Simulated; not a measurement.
System: Li$_{3}$CuP$_{2}$, space group P-3m1 (No. 164), 6 atoms in the cell.

```yaml
crystal:
  lattice:
    - [4.12824, 0.00000, 0.00000]
    - [-2.06412, 3.57516, 0.00000]
    - [0.00000, 0.00000, 5.28252]
  atoms:
    - { symbol: Li, position: [0.66667, 0.33333, 0.74493] }
    - { symbol: Li, position: [0.00000, 0.00000, 0.00000] }
    - { symbol: Li, position: [0.33333, 0.66667, 0.25507] }
    - { symbol: Cu, position: [0.00000, 0.00000, 0.50000] }
    - { symbol: P, position: [0.33333, 0.66667, 0.74834] }
    - { symbol: P, position: [0.66667, 0.33333, 0.25166] }
```

Method: DFT PBE, scalar-relativistic, plane waves, PAW, no spin polarisation, 12×12×8 k mesh.

Predict the main features of the band structure. The path is Γ–M–K–Γ–A–L–H–A|L–M|H–K.

A metal: 2 bands cross the Fermi level along this path. Bands cross the Fermi level on every line of the path. At L the nearest levels lie 0.16 eV below and 3.37 eV above the Fermi level.

The structure is an invented one, so it need not be a known or stable phase.

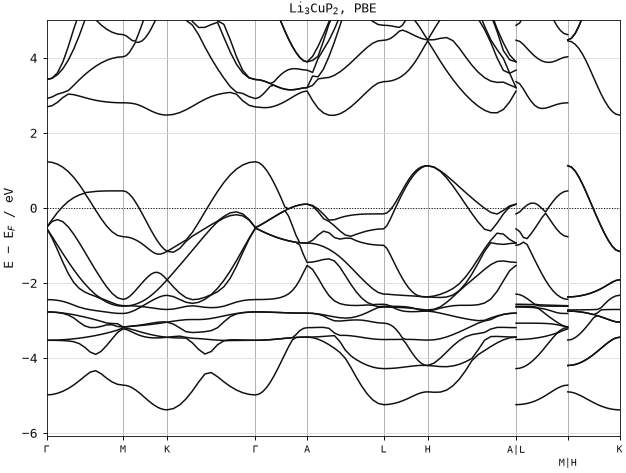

Band structure. Energies are counted from the Fermi level.

The PBE single point behind this (6 atoms in its input) took 94 s of wall time on one thread of Arm Neoverse V1, with a peak memory of 0.63 GiB. The command was `dft run input.yaml --threads 1 --pin off --max-ram 2048MiB --backend cpu --events-out ev --progress --plain --runs-dir out`. The host was shared with other jobs. The program was a development build.
